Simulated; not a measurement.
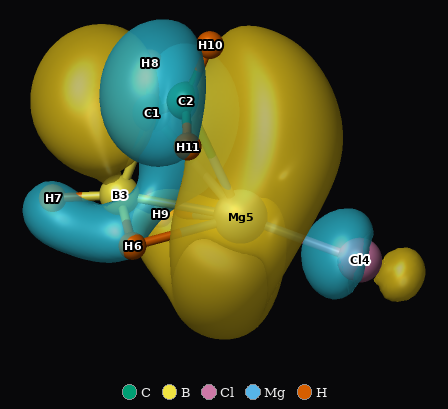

*C$_{2}$H$_{6}$BClMg. The LUMO at ±0.06 Å⁻³ᐟ² (yellow and cyan are the two phases), seen at a tilt.*

Geometry: PBE0-D3(BJ)/def2-SVP.

Theory: isolated molecule in a Gaussian basis; Kohn-Sham density functional theory, functional PBE0.

```xyz
11

C     1.1259   -0.3617   -1.2149
C     2.1304   -0.6765   -2.0619
B     1.1832   -0.4550    0.3969
Cl    2.0505   -4.6134   -0.5206
Mg    1.6603   -2.4611   -0.2740
H     2.3294   -0.8808    0.7292
H     0.9185    0.5425    1.0272
H     0.1679   -0.0880   -1.6800
H     0.3531   -1.3387    0.7635
H     2.0279   -0.6545   -3.1518
H     3.1432   -0.9026   -1.6883
```

Describe this orbital and give its energy.

By Hirshfeld shares it lies mainly on C1 (about 25 %), Mg5 (about 25 %), C2 (about 20 %) and B3 (about 5 %). Its energy is −1.36 eV.

Run time: the run behind this (11 atoms in its input) took 11 s of wall time on 2 threads of Arm Neoverse V1. The host was shared, and the program was a development build.
